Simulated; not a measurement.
# Single-point calculation, with input and output: LuNi₂Si₂

The run: single-point calculation of LuNi₂Si₂ (C2/m, 5 atoms in the cell). Method and program: DFT PBE, spin-orbit coupling, plane waves, PAW.

The run did not end well. It belongs to a series of runs on one base structure; here: strain e5 = +0.01, atoms carried along.

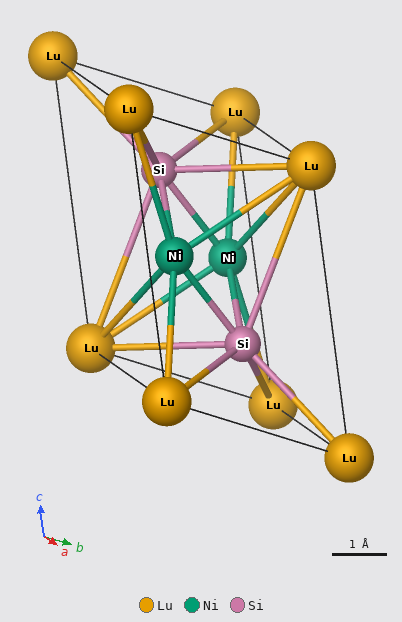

Figure 1. The structure (ball-and-stick view of the reduced cell, seen slightly off an axis).

**The input**
```yaml
crystal:
  lattice:
    - [-1.9327451128, 1.9565353979, 4.7482743491]
    - [1.980325683, -1.9565353979, 4.7678397031]
    - [1.9327451128, 1.9565353979, -4.7482743491]
  atoms:
    - { symbol: Lu, position: [0.0, 0.0, 0.0] }
    - { symbol: Ni, position: [0.75, 0.25, 0.5], spin: 0.05, spin_axis: [0.0, 0.0, 1.0] }
    - { symbol: Ni, position: [0.25, 0.75, 0.5], spin: 0.05, spin_axis: [0.0, 0.0, 1.0] }
    - { symbol: Si, position: [0.3753746046, 0.3753746046, 0.0] }
    - { symbol: Si, position: [0.6246253954, 0.6246253954, 0.0] }
basis:
  ecutwfc: 420
  ecutrho_ratio: 4
kpoints:
  mp_grid: { grid: [10, 10, 10] }
hamiltonian:
  xc: pbe
scf:
  occupations: { method: gaussian, width: 0.05 }
output:
  forces: true
  stress: true
  eigenvalues: true
  populations: true
  hubbard: { sites: [{ species: Lu, l: f }] }
magnetization:
  noncollinear: true
  spin_orbit: true
```

Launched with:
```bash
dft run input.yaml --threads 4 --pin off --max-ram 8192MiB --backend cpu --events-out ev --progress --plain --runs-dir out
```

**Output**
```
Warning: output.stress: scf.convergence.dr2_threshold = 1e-7 eV (the SCF's general default) is looser than the 5e-10 eV advised for a printed stress (1e-10 eV for each atom of the cell: 5). What an SCF threshold leaves in a stress goes as its square root, and in the free energy as the threshold itself, and one threshold admits the most on a small cell: of the crystals measured, under no hybrid functional and no lock of the moments, on runs that ended without the residual-converged pass, on stresses that held no estimate of that error, the worst erred by over 100 MPa in a component at 1e-7 eV an atom and by under 5 at 1e-10. Set scf.convergence.dr2_threshold to 5e-10 eV or tighter. The threshold is an SCF's pass mark: one that does not reach it within its budget of iterations ends unconverged, or closes short of it on a stop that the run arms, and scf.convergence.dr2_threshold's page says what that costs each kind of run
Lu: projections on atomic orbitals take those of the free atom [Kr 4d10] 4f14 5s2 5p6 5d1 6s2, of charge +0.00 (hamiltonian.pseudopotentials.projection_atoms); the dataset's partial waves leave at most 6.8e-7 of an orbital's norm unspanned inside its sphere
Engine: dft, x86_64-unknown-linux-gnu
Pseudopotentials: kind: paw_fr
Pseudopotential: Lu, paw_fr, valence charge 25, recommended cutoff 420 eV (normal), Lu.paw#standard-fr
Pseudopotential: Ni, paw_fr, valence charge 18, recommended cutoff 420 eV (normal), Ni.paw#standard-fr
Pseudopotential: Si, paw_fr, valence charge 4, recommended cutoff 420 eV (normal), Si.paw#standard-fr
Functional definition: PBE
  parameter kappa = 0.804
  parameter beta = 0.06672455060314922
  exchange = pbe_x(kappa = kappa, mu = beta*pi^2/3)
  correlation = pbe_c(beta = beta)
Crystal: 5 atoms, lattice volume = 72.854 Å³
Basis set: ecut = 420 eV, 1427 PW (Γ), exchange–correlation on 80×80×80 points (8 copies of the dense FFT grid, shifted against one another)
Bands: 84, of which v1, the nominal top of the filled ones, is band 69 counted from 1 (68 counted from 0)
Symmetry: 2 space group operations + 2 with time reversal
Magnetic group: BNS 12.62 (UNI 69), of the structure as read, at distance tolerance 4.2e-5 Å
k-points: 282 of 1000 (time reversal used)
Projection manifold: j_resolved (fully-relativistic pseudo-atomic orbitals)
Non-local potential: Lu, projectors of the file, l = 0: 3, l = 1: 4, l = 2: 4, l = 3: 6
Non-local potential: Ni, projectors of the file, l = 0: 3, l = 1: 4, l = 2: 6, l = 3: 2
Non-local potential: Si, projectors of the file, l = 0: 2, l = 1: 4, l = 2: 4
PAW form: soft (Blöchl's): semilocal exchange-correlation on the pseudo side does not see the compensation charge
PAW one-centre angular grid: Lu, 590 points (default); XC on 64 Gauss nodes
PAW one-centre angular grid: Ni, 590 points (default); XC on 64 Gauss nodes
PAW one-centre angular grid: Si, 110 points (default); XC on 64 Gauss nodes
Initial density: superposition of atomic densities (chi_scale 0.1, normalization cell, long waves kept (reshape's long-wave potential 0.00 eV rms))
Starting moments: Σ|m| = 0.1 μB on 2 of 5 sites
Initial wavefunctions: pseudopotential atomic-orbital guess
Functional: x = pbe(κ = 0.804, μ = 0.2195149727645171), c = pbe(β = 0.06672455060314922)
SCF iter   1: F=—  HF=-27705.734338 eV  |F-HF|=—  |Δ(HF+E_count)|=         —  Δρ=8.51e-2  dr2=3.43e0  dr2_m=1.21e-3  ethr=3.10e-3  |M|=6.01e-2 ∫|m|=6.38e-2 μB  |m|>n=0.0e0 m-floor=0.0e0 τ_xc=2.1e-17 mc-row=0.0e0  β_m=0.30  ⟨swp⟩=7.1  Hψ=127700  notcnv=0  defer=391
preconditioner: auto → Kerker (q_TF=auto, 2.704 Å⁻¹)  [metal: Δε(μ)=0.003 eV  Ē_g=9.055 eV  σ=0.050 eV  W_gap=0.03  n_scr=32 (ndim 8)  ℏωp=30.5 eV  f_vac=0.000  D(μ)=4.27/eV (n_scr^D=36)]
spin=Noncollinear: Kerker preconditioning applied to the charge; magnetization (m_x, m_y, m_z) channels mix plain (no charge-response kernel on spin).
SCF iter   2: F=—  HF=-27705.487109 eV  |F-HF|=—  |Δ(HF+E_count)|=   2.47e-1  Δρ=5.66e-2  dr2=1.84e0  dr2_m=2.76e-3  ethr=3.10e-3  |M|=3.43e-2 ∫|m|=3.75e-2 μB  |m|>n=0.0e0 m-floor=0.0e0 τ_xc=9.2e-7 mc-row=0.0e0  β_m=0.30  ⟨swp⟩=3.6  Hψ=45284  notcnv=0  defer=2546
SCF iter   3: F=—  HF=-27705.358234 eV  |F-HF|=—  |Δ(HF+E_count)|=   1.29e-1  Δρ=1.99e-2  dr2=2.55e-1  dr2_m=7.73e-4  ethr=2.67e-3  |M|=4.67e-2 ∫|m|=4.78e-2 μB  |m|>n=0.0e0 m-floor=0.0e0 τ_xc=6.9e-7 mc-row=0.0e0  β_m=0.30  ⟨swp⟩=3.0  Hψ=35725  notcnv=0  defer=2612
SCF iter   4: F=—  HF=-27705.380862 eV  |F-HF|=—  |Δ(HF+E_count)|=   2.26e-2  Δρ=6.03e-3  dr2=2.13e-2  dr2_m=5.39e-4  ethr=3.70e-4  |M|=4.36e-2 ∫|m|=4.47e-2 μB  |m|>n=0.0e0 m-floor=0.0e0 τ_xc=7.4e-7 mc-row=0.0e0  β_m=0.30  ⟨swp⟩=3.8  Hψ=49071  notcnv=0  defer=2624
SCF iter   5: F=—  HF=-27705.365113 eV  |F-HF|=—  |Δ(HF+E_count)|=   1.57e-2  Δρ=7.71e-3  dr2=4.71e-2  dr2_m=4.57e-4  ethr=3.09e-5  |M|=3.84e-2 ∫|m|=3.97e-2 μB  |m|>n=0.0e0 m-floor=0.0e0 τ_xc=7.4e-7 mc-row=0.0e0  β_m=0.30  ⟨swp⟩=3.3  Hψ=66334  notcnv=0  defer=2614
SCF iter   6: F=—  HF=-27705.356765 eV  |F-HF|=—  |Δ(HF+E_count)|=   8.35e-3  Δρ=2.15e-3  dr2=2.00e-3  dr2_m=2.60e-4  ethr=3.09e-5  |M|=3.75e-2 ∫|m|=3.86e-2 μB  |m|>n=0.0e0 m-floor=0.0e0 τ_xc=6.7e-7 mc-row=0.0e0  β_m=0.30  ⟨swp⟩=2.0  Hψ=33752  notcnv=0  defer=2614
SCF iter   7: F=—  HF=-27705.361836 eV  |F-HF|=—  |Δ(HF+E_count)|=   5.07e-3  Δρ=4.94e-3  dr2=1.46e-2  dr2_m=1.76e-4  ethr=2.89e-6  |M|=3.56e-2 ∫|m|=3.67e-2 μB  |m|>n=0.0e0 m-floor=0.0e0 τ_xc=6.4e-7 mc-row=0.0e0  β_m=0.30  ⟨swp⟩=3.1  Hψ=55080  notcnv=0  defer=2614
SCF iter   8: F=—  HF=-27705.360713 eV  |F-HF|=—  |Δ(HF+E_count)|=   1.12e-3  Δρ=9.44e-4  dr2=3.05e-4  dr2_m=1.49e-4  ethr=2.89e-6  |M|=3.29e-2 ∫|m|=3.40e-2 μB  |m|>n=0.0e0 m-floor=0.0e0 τ_xc=6.0e-7 mc-row=0.0e0  β_m=0.30  ⟨swp⟩=2.0  Hψ=36597  notcnv=0  defer=2614
Mixer restart at iter 8: flushing history
spin-set hold released at iteration 8 (site moments contracting): the magnetisation degrees of freedom join the quasi-Newton model from the next iteration; the mixer history was flushed
SCF iter   9: F=—  HF=-27705.360673 eV  |F-HF|=—  |Δ(HF+E_count)|=   4.00e-5  Δρ=8.46e-4  dr2=4.64e-5  dr2_m=1.19e-4  ethr=4.42e-7  |M|=3.06e-2 ∫|m|=3.16e-2 μB  |m|>n=0.0e0 m-floor=0.0e0 τ_xc=5.5e-7 mc-row=0.0e0  β_m=0.61  ⟨swp⟩=2.0  Hψ=34382  notcnv=0  defer=2614
SCF iter  10: F=—  HF=-27705.360612 eV  |F-HF|=—  |Δ(HF+E_count)|=   6.18e-5  Δρ=6.43e-4  dr2=1.82e-4  dr2_m=6.89e-5  ethr=6.72e-8  |M|=2.58e-2 ∫|m|=2.67e-2 μB  |m|>n=0.0e0 m-floor=0.0e0 τ_xc=4.4e-7 mc-row=0.0e0  β_m=0.75  ⟨swp⟩=2.9  Hψ=46359  notcnv=0  defer=2614
SCF iter  11: F=—  HF=-27705.360674 eV  |F-HF|=—  |Δ(HF+E_count)|=   6.25e-5  Δρ=9.59e-4  dr2=5.12e-4  dr2_m=2.48e-5  ethr=6.72e-8  |M|=1.76e-2 ∫|m|=1.83e-2 μB  |m|>n=0.0e0 m-floor=0.0e0 τ_xc=2.4e-7 mc-row=0.0e0  β_m=0.77  ⟨swp⟩=3.0  Hψ=49569  notcnv=0  defer=2614
SCF iter  12: F=—  HF=-27705.360710 eV  |F-HF|=—  |Δ(HF+E_count)|=   3.55e-5  Δρ=3.28e-4  dr2=4.86e-5  dr2_m=1.14e-5  ethr=6.72e-8  |M|=1.22e-2 ∫|m|=1.27e-2 μB  |m|>n=0.0e0 m-floor=0.0e0 τ_xc=1.2e-7 mc-row=0.0e0  β_m=0.53  ⟨swp⟩=3.1  Hψ=44779  notcnv=0  defer=2614
SCF iter  13: F=—  HF=-27705.360634 eV  |F-HF|=—  |Δ(HF+E_count)|=   7.54e-5  Δρ=2.69e-4  dr2=3.86e-5  dr2_m=4.47e-6  ethr=6.72e-8  |M|=8.61e-3 ∫|m|=8.95e-3 μB  |m|>n=0.0e0 m-floor=0.0e0 τ_xc=6.9e-8 mc-row=0.0e0  β_m=0.77  ⟨swp⟩=3.1  Hψ=44908  notcnv=0  defer=2614
SCF iter  14: F=—  HF=-27705.360633 eV  |F-HF|=—  |Δ(HF+E_count)|=   1.31e-6  Δρ=7.90e-5  dr2=3.15e-6  dr2_m=7.42e-7  ethr=5.59e-8  |M|=3.84e-3 ∫|m|=4.02e-3 μB  |m|>n=0.0e0 m-floor=0.0e0 τ_xc=1.5e-8 mc-row=0.0e0  β_m=0.88  ⟨swp⟩=2.3  Hψ=36181  notcnv=0  defer=2614
SCF iter  15: F=—  HF=-27705.360632 eV  |F-HF|=—  |Δ(HF+E_count)|=   4.66e-7  Δρ=1.97e-5  dr2=3.02e-7  dr2_m=5.37e-8  ethr=4.57e-9  |M|=1.02e-3 ∫|m|=1.06e-3 μB  |m|>n=0.0e0 m-floor=0.0e0 τ_xc=1.2e-9 mc-row=0.0e0  β_m=0.94  ⟨swp⟩=2.6  Hψ=42279  notcnv=0  defer=2614
SCF iter  16: F=—  HF=-27705.360632 eV  |F-HF|=—  |Δ(HF+E_count)|=   3.05e-8  Δρ=4.79e-6  dr2=2.39e-8  dr2_m=6.79e-10  ethr=1.45e-10  |M|=1.35e-4 ∫|m|=1.40e-4 μB  |m|>n=0.0e0 m-floor=0.0e0 τ_xc=4.1e-11 mc-row=0.0e0  β_m=0.97  ⟨swp⟩=13.8  Hψ=163720  notcnv=0
```

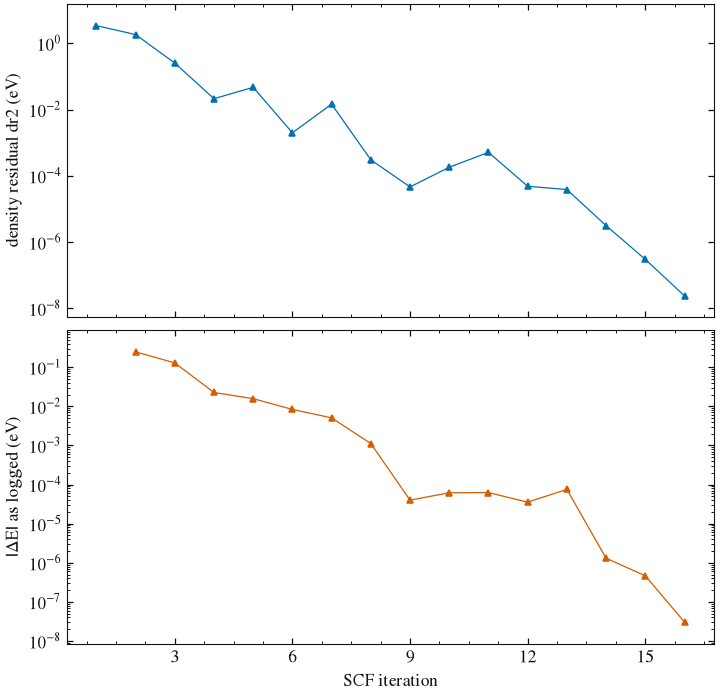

Figure 2. Convergence of the self-consistent field: density residual dr2 and size of the energy change against the SCF iteration. The run ended after 16 iterations.

**What the run reported**

```json
{"quantity": "outcome", "value": "stopped at the time limit"}
{"quantity": "space group (tolerance 0.01 Å)", "value": "C2/m (12)"}
{"quantity": "hardware", "value": "4 threads of Intel Xeon (Granite Rapids), 32 GiB of memory available, shared host"}
{"quantity": "wall time", "value": "2.3 min (CPU time 9 min)"}
{"quantity": "peak memory", "value": "2.9 GiB"}
```

**What went wrong**

The run was cut off by its time limit, so the output is incomplete. The program warns: the SCF threshold is looser than advised for the printed stress.
